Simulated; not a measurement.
**Run report: BNHClO3, single-point calculation**

- system: BNHClO3
- method: PBE/def2-SVP, RKS, dispersion D4

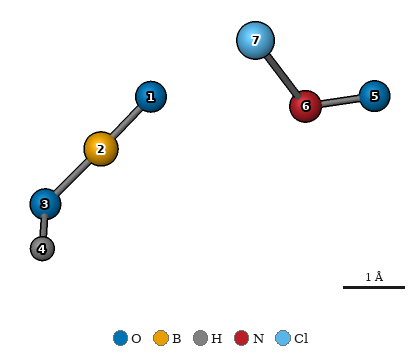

*The input geometry (ball-and-stick view, seen at a tilt; atoms are numbered from 1 in the order of the input).*

Bond lengths as drawn: B–O 1.21 to 1.32 Å, Cl–N 1.79 Å, H–O 0.96 Å and N–O 1.16 Å.

Input file
```yaml
crystal:
  periodic: [false, false, false]
  atoms:
    - symbol: O
      position_ang: [-1.555100, 0.523500, 0.428500]
    - symbol: B
      position_ang: [-0.423900, 0.132000, 0.248600]
    - symbol: O
      position_ang: [0.816700, -0.302000, 0.108600]
    - symbol: H
      position_ang: [1.162300, -0.353500, -0.785700]
    - symbol: O
      position_ang: [-4.753410, -2.944800, 1.828270]
    - symbol: "N"
      position_ang: [-3.657050, -2.572730, 1.942580]
    - symbol: Cl
      position_ang: [-3.442490, -0.792720, 1.985930]
basis:
  gaussian: {orbitals: def2-SVP}
magnetization: {spin_polarized: false, initial_magnetization: 0}
hamiltonian: {xc: pbe, dispersion: d4}
```

Run on 1 thread of Intel Xeon @ 2.50GHz (Skylake/Cascade Lake), 189 GiB of memory available, shared host.

Run as:
```bash
dft run in.yaml --threads 1 --pin off --max-ram 2610MiB --events-out events.jsonl --progress --plain --runs-dir runs
```

Output
```
Functional definition: PBE
  name "PBE"
  parameter kappa = 0.804
  parameter beta = 0.06672455060314922
  exchange = pbe_x(kappa = kappa, mu = beta*pi^2/3)
  correlation = pbe_c(beta = beta)
1008 factors; their error is unknown
mean field evaluation 1: about -20811.7909 eV, gradient 7.6e1 eV
mean field evaluation 2: about -20753.2562 eV, gradient 1.8e2 eV
mean field evaluation 4: about -20821.3254 eV, gradient 1.6e1 eV
mean field evaluation 8: about -20821.8098 eV, gradient 7.6e-1 eV
mean field evaluation 16: about -20821.7627 eV, gradient 1.4e-4 eV
mean field -20821.76267950 eV, -765.1856649740 hartree, gradient 7.1e-5 eV, S^2 0.000000; 0 other end points of the search recorded, 0 dependent functions left out
reference -20821.76270970 eV, -765.1856660839 hartree; 27, 27 occupied and 66, 66 virtual orbitals, 1008 factors
Total energy: -20821.87972802 eV, -765.1899664276 hartree
```

Summary

```csv
quantity,value
outcome,converged
total energy,−765.189966 hartree
SCF energy,−765.185666 hartree
dispersion energy,−0.004300 hartree
basis functions,93
SCF solution under orbital rotations,stable
wall time,3 s
peak memory,0.12 GiB
```
